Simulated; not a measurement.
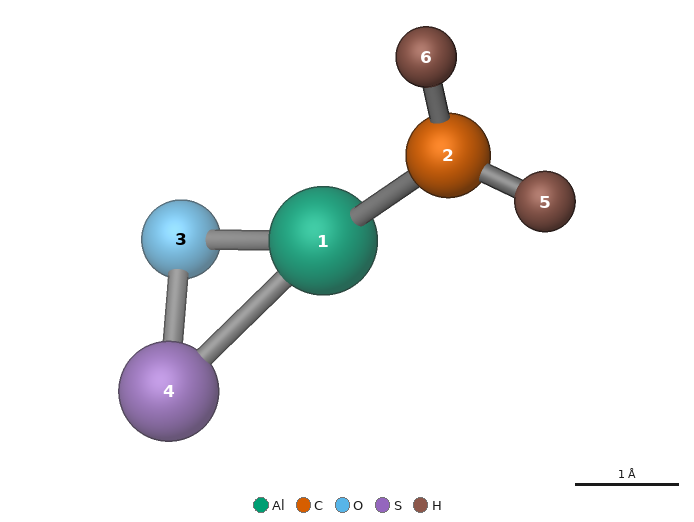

Orthographic view. Atoms fade into the background with distance from the viewer. The species has charge +1 and is a spin singlet. The computed structure is the end point of a PBE0-D4/def2-TZVP optimisation. No frequency run is at hand to confirm it as a minimum.

Give the geometry as a Z-matrix, atoms in numerical order, with these reference atoms: 2 to 1; 3 to 1, 2; 4 to 3, 1, 2; 5 to 2, 1, 3; 6 to 2, 5, 1.

```
Al 
C    1   1.893
O    1   1.754   2   152.8
S    3   1.674   1    76.4   2  -142.5
H    2   1.089   1   123.5   3  -165.0
H    2   1.090   5   114.3   1   177.4
```

Cost: the PBE0-D4/def2-TZVP run behind this (6 atoms in its input) took 21 s of wall time on 2 threads of AMD EPYC 9B45. The host was shared with other jobs. The program was a development build.
